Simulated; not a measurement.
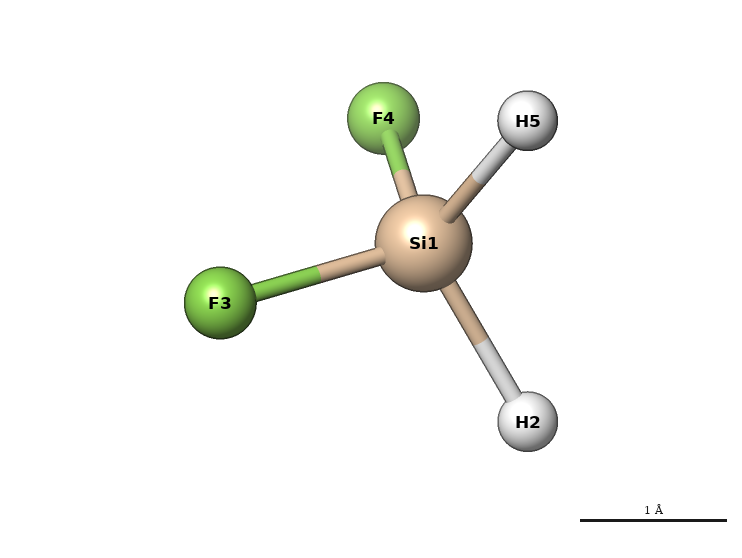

The computed structure is the end point of a PBE0-D4/def2-TZVP optimisation.

### What is the geometry at Si1?

Si1 has 4 neighbours (H2 at 1.47, F3 at 1.59, F4 at 1.59, H5 at 1.47 Å); the arrangement is tetrahedral.

Time and hardware: the PBE0-D4/def2-TZVP relaxation behind this (5 atoms in its input) took 2.5 s of wall time on 4 threads of Intel Xeon Platinum 8488C. The host was shared, and the program was a development build.
